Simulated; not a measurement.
**BClFH₃OSi (SMILES FB(Cl)O[SiH3]): density, localisation and related maps**

```xyz
8

F    -1.5054   -0.1661   -1.5009
B    -1.3892   -0.5399   -0.2346
Cl   -2.7459   -1.3760    0.4983
O    -0.2828   -0.2944    0.4697
Si    1.1903    0.4298    0.2190
H     1.2901    1.5664    1.1622
H     2.2319   -0.5806    0.5114
H     1.3031    0.9037   -1.1808
```

Geometry: PBE0-D4/def2-TZVP.

Method: RKS PBE0-D4/def2-TZVPP.

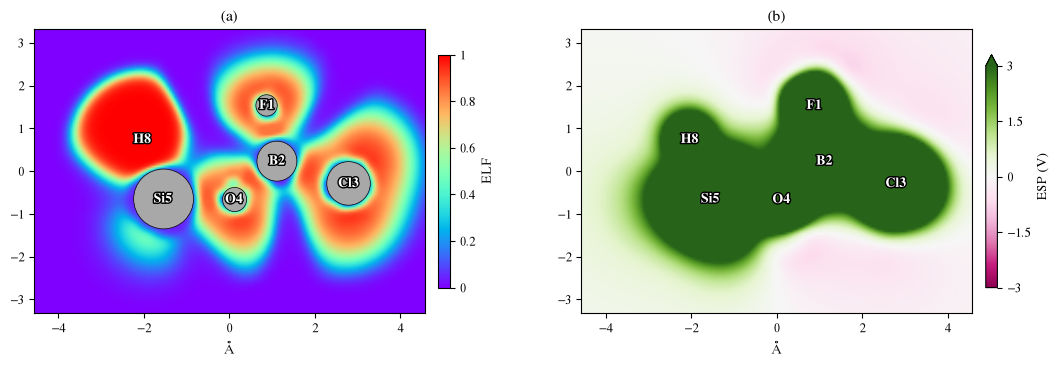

Figure 1. (a) ELF; (b) molecular electrostatic potential on the plane of atoms B2, O4 and Si5. Grey discs cover the atomic cores in the ELF map.

Question: Read the bonding off the picture.

Answer: Atoms in the plane: F, B, Cl, O, Si and H. B–F (1.33 Å): the ELF peaks at about 0.85 between the atoms, as expected for a polar covalent bond. B–O (1.33 Å): the ELF peaks at about 0.90 between the atoms; a short, strongly polar bond. Si–O (1.66 Å): the ELF peaks at about 0.90 between the atoms; a shared but strongly polarised pair. B–Cl (1.75 Å): the ELF peaks at about 0.90 between the atoms: a polar covalent bond. Si–H (1.48 Å): the ELF climbs to about 1 towards the hydrogen, as it does in any bond to H. The ELF also peaks beside O4, Cl3 and F1, away from the bonds: lone-pair regions. In this plane, outside the dense part of the molecule, the potential is most negative (−0.7 V) near F1.

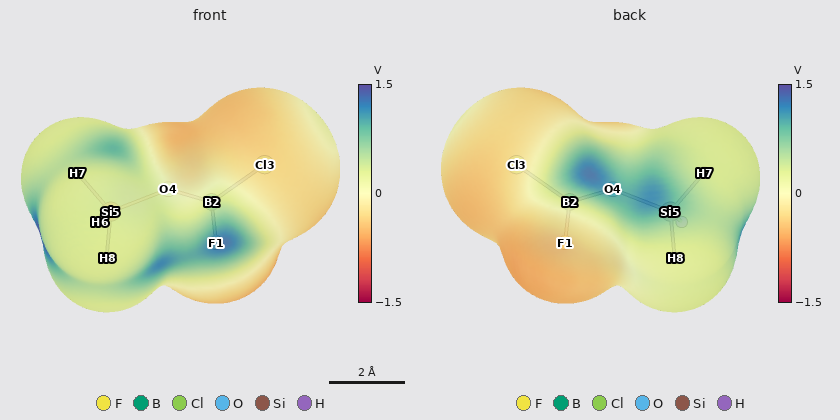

Figure 2. The molecular electrostatic potential painted on the density surface at 0.001 e/bohr³, seen from the front and from behind; red is negative and blue positive.

Question: Where is the surface potential most negative and most positive?

Answer: The most negative region (about −0.6 V, or −14 kcal/mol for a unit charge) lies over F1, the most positive (about +1.4 V, or +32 kcal/mol for a unit charge) over Si5.

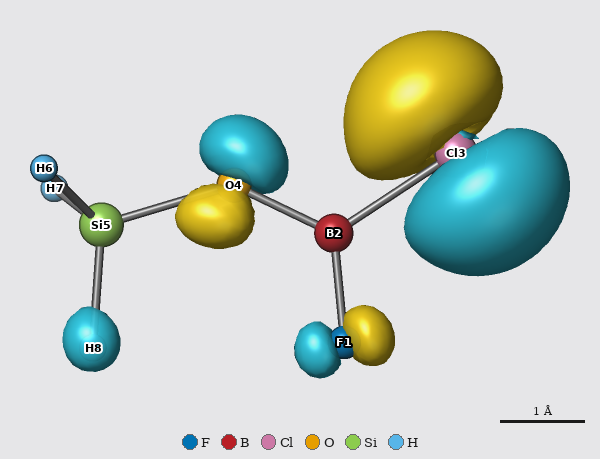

Figure 3. The HOMO at ±0.15 Å⁻³ᐟ² (yellow and cyan are the two phases), seen across its widest extent.

Question: What is the character of this orbital?

Answer: It lies mainly on Cl3 (about 80 %) and O4 (about 10 %); largely a lone pair of Cl3. Its energy is −9.28 eV.

Time and hardware: the PBE0-D4/def2-TZVPP single point behind this (8 atoms in its input) took 5.5 s of wall time on 2 threads (processor not recorded). Launch command: `dft run in.yaml --threads 2 --pin off --events-out ev --progress --plain --max-ram 32768MiB --backend cpu`. The program was a development build.
